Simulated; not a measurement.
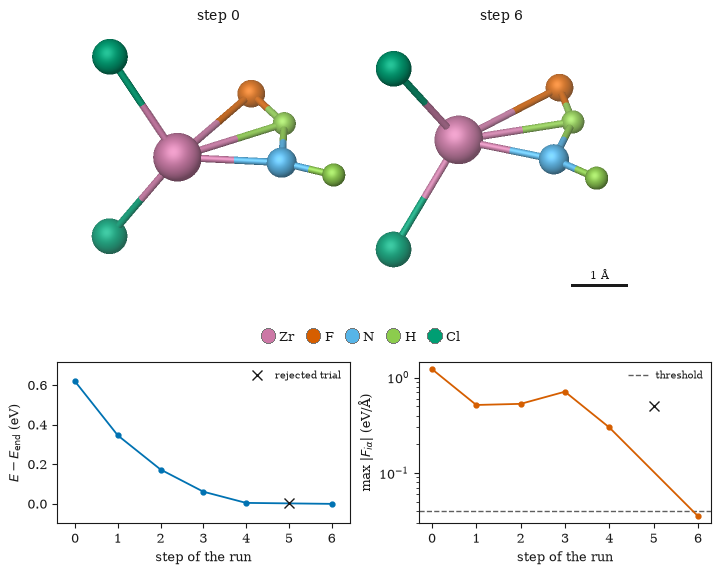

First and last geometry of a constrained relaxation of ZrNH₂Cl₂F, with the history of the run. A ball-and-stick model, seen at a tilt.

The reaction that was planned forms F2–H4 and breaks Zr1–F2, N3–H4 (atoms numbered from 1 in input order).

Computed with an electronic-structure code, RKS PBE0-D4/def2-SVP. (held fixed: the distance between atoms 2 (F) and 4 (H), the distance between atoms 1 (Zr) and 2 (F), the distance between atoms 3 (N) and 4 (H), counting from 1; force threshold 0.04 eV/Å; at most 150 steps)

Question: Read the history and describe the run.

Answer: It converged. The largest move after the best rigid fit is that of the Zr atom, 0.60 Å. By element the largest moves are Zr 0.60 Å, F 0.51 Å, Cl 0.45 Å, H 0.39 Å, N 0.23 Å. Among the contacts that change: H–Zr 2.244 → 2.157 Å, Cl–Zr 2.290 → 2.348 Å, N–Zr 1.900 → 1.854 Å, H–N 1.022 → 1.016 Å. Among the angles between lasting bonds that change: F–Zr–Cl 97.5° → 123.7°, F–Zr–Cl 98.7° → 124.4°, N–Zr–Cl 123.8° → 111.3°. Over 5 accepted moves (6 points after the start) the energy falls by 0.619 eV. The largest force component left free by the constraints goes from 1.2 to 0.035 eV/Å. The line search rejected the trial step at point 5 of the run, counted from 0.

```csv
step,"E − E(0), eV","largest force component, eV/Å",note
0,0.0000,1.2244,
1,-0.2731,0.5161,
2,-0.4457,0.5301,
3,-0.5579,0.7105,
4,-0.6145,0.3004,
5,-0.6129,0.5059,rejected
6,-0.6194,0.0355,
```

Time and hardware: the PBE0-D4/def2-SVP run behind this (7 atoms in its input) needed 13 s (wall time) on 8 threads of Intel Xeon Platinum 8259CL. Command: `dft run in.yaml --threads 8 --pin off --events-out ev --progress --plain --max-ram 19148MiB`. The host was shared with other jobs. The program was a development build.
